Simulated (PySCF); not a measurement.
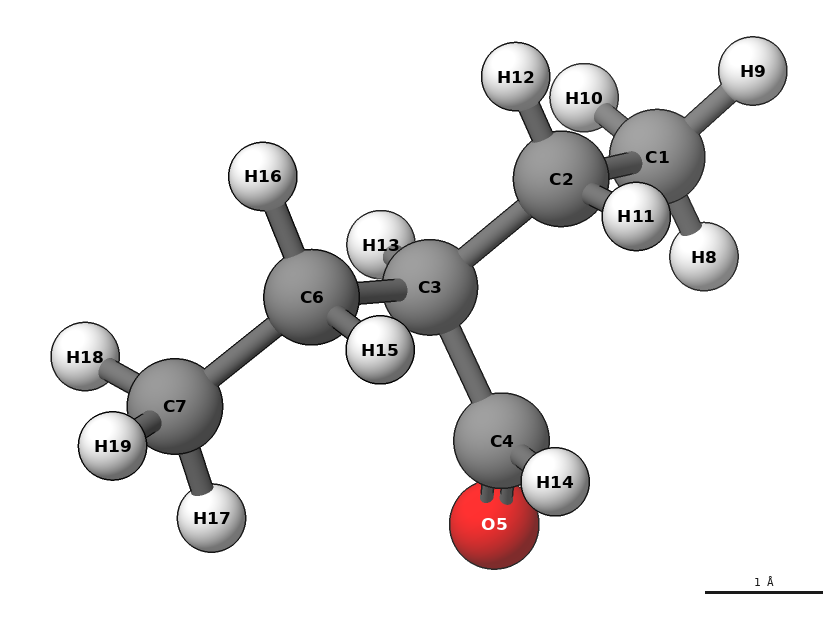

Numbered structure. Geometry: a frame of a GFN2-xTB molecular-dynamics simulation, not a minimum.

**How are the neighbours of atom 6 arranged?**

C6 has 4 neighbours (C3 at 1.54, C7 at 1.54, H15 at 1.12, H16 at 1.14 Å); the arrangement is tetrahedral.

**Describe the coordination of atom 7.**

C7 has 4 neighbours (C6 at 1.54, H17 at 1.13, H18 at 1.16, H19 at 1.08 Å); the arrangement is tetrahedral.

**How are the neighbours of atom 2 arranged?**

C2 has 4 neighbours (C1 at 1.58, C3 at 1.51, H11 at 1.02, H12 at 1.00 Å); the arrangement is tetrahedral.

**How are the neighbours of atom 1 arranged?**

C1 has 4 neighbours (C2 at 1.58, H8 at 1.04, H9 at 1.12, H10 at 1.08 Å); the arrangement is tetrahedral.

**What is the dihedral angle C2–C3–C4–O5?**

124° in size, that is anticlinal.

Run time: the PBE0/pcSseg-1 NMR shielding run behind this (19 atoms in its input) took 75 s on one thread (processor not recorded).
